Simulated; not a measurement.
Consider Nb(110).

The structure is that after relaxation.

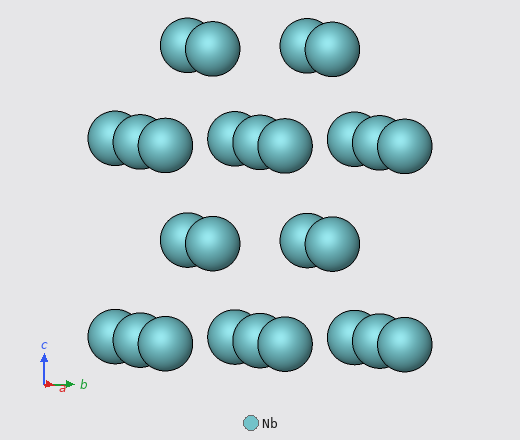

The structure (niobium teal). 2×2×1 cells are drawn. Some periodic images of atoms are drawn too.

The cell holds 4 atoms: 4 Nb. Its edges and angles: a = 2.858 Å, b = 2.858 Å, c = 25.000 Å, α = 90.0°, β = 90.0°, γ = 70.5°. Vacuum lies along c.

```xyz
4
Lattice="2.3335 -1.6500 0.0000 2.3335 1.6500 0.0000 0.0000 0.0000 25.0004" Properties=species:S:1:pos:R:3
Nb    0.0000    0.0000    9.0000
Nb    2.3335    0.0000   11.3335
Nb    0.0000    0.0000   13.6961
Nb    2.3335    0.0000   15.9466
```

Computed with an electronic-structure code: plane-wave DFT, PBE, built-in PAW. Settings: cutoff 420 eV, 12×12×1 k-mesh, smearing width 0.1 eV, metal Nb, face 110, adsorbate Ca, site hollow, 4 layers, coverage 0, PAW set soft 2. Values taken over the cell's volume include its vacuum.

Running mean over 2.333 Å of the planar mean; the ramp of the sawtooth is left out.

**Question.** What does the calculation give for the electron's electrostatic potential energy less the Fermi level against z?

In the vacuum the potential turns flat, and its height over the Fermi level, 4.53 eV, is the work function of the face beside that plateau.

Electron's electrostatic potential energy less the Fermi level against z:

| z (Å) | electron's electrostatic potential energy less the Fermi level (eV) |
| --- | --- |
| 4 | 4.53 |
| 5 | 4.51 |
| 6 | 4.34 |
| 7 | 2.78 |
| 8 | -5.88 |
| 9 | -11.0 |
| 10 | -11.0 |
| 11 | -10.9 |
| 12 | -10.8 |
| 13 | -10.7 |
| 14 | -11.2 |
| 15 | -11.8 |
| 16 | -11.1 |
| 17 | -5.33 |
| 18 | 2.95 |
| 19 | 4.33 |
| 20 | 4.48 |
| 21 | 4.49 |

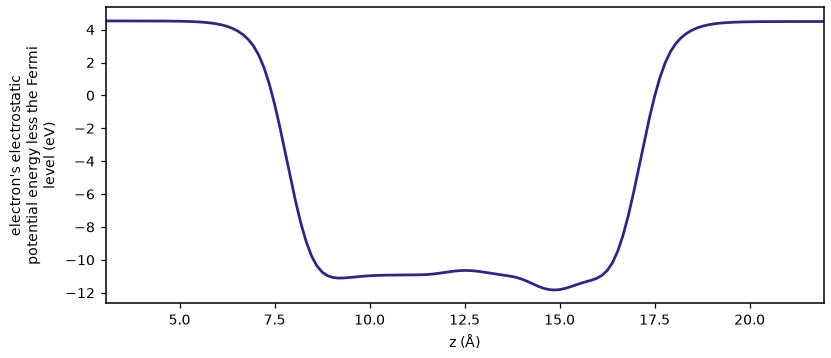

Electron's electrostatic potential energy less the Fermi level, plotted against z.

Measured cost of this study's runs, whether or not they are used above (PBE, cutoff 420 eV), all on 4 threads of Arm Neoverse V1, shared host:

| run | formula | atoms | k-mesh | wall time |
| --- | --- | --- | --- | --- |
| relaxation of atoms | Nb | 4 | 12×12×1 | 17 s |
| relaxation of atoms | CaNb36 | 37 | 4×4×1 | 26 min |
| relaxation of atoms and DOS | CaNb16 | 17 | 6×6×1 | 8.3 min |

[Logs are printed without paths, hosts, clocks, repeated set-up lines and the standing remarks that a program may print on its own settings, such as how far it seeks lower states.]

[Hosts, paths, dates, database ids (printed as entryN), source tags and the programs' standing remarks are cut or masked in the printed files.]

[Maps of the electrostatic potential energy from the program leave out the sawtooth potential of an applied field or a dipole correction, so their vacuum need not be flat; planar profiles and work functions include it.]
